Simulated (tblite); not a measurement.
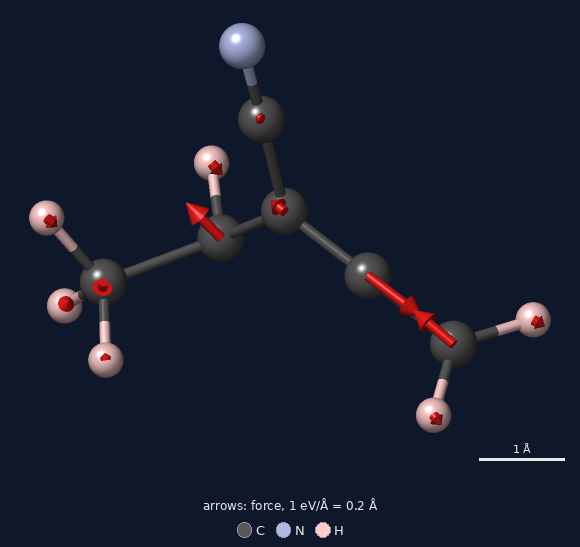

Starting geometry of C$_{6}$H$_{6}$N (multiplicity 2) with the computed forces as red arrows. Style: ball-and-stick. Shown at a tilt.

Method: GFN2-xTB geometry optimisation, gas phase in tblite. 

**Is this structure relaxed? If not, where do the atoms go?**

It isn't relaxed: the largest force vector, on a C atom, is 4.22 eV/Å. The final displacements have little in common with the starting forces (cosine between the two patterns 0.11). Over 118 geometry steps the energy falls by 120.3 kJ/mol. The largest move after the best rigid fit is that of an H atom, 1.71 Å. By element the largest moves are H 1.71 Å, N 1.23 Å, C 1.01 Å. Some distances before and after: C–C 1.481 → 1.390 Å, C–C 1.280 → 1.353 Å, C–C 1.327 → 1.286 Å, C–H 1.113 → 1.079 Å. Bond angles that change, for instance: H–C–H 128.8° → 115.0°, C–C–H 107.0° → 118.2°, C–C–C 112.8° → 123.4°.

Cost: the GFN2-xTB geometry optimisation behind this (13 atoms in its input) took 0.88 s (wall time) on one thread of Arm Neoverse N1, with a peak memory of 0.18 GiB. The host was shared with other jobs, which can slow a run.
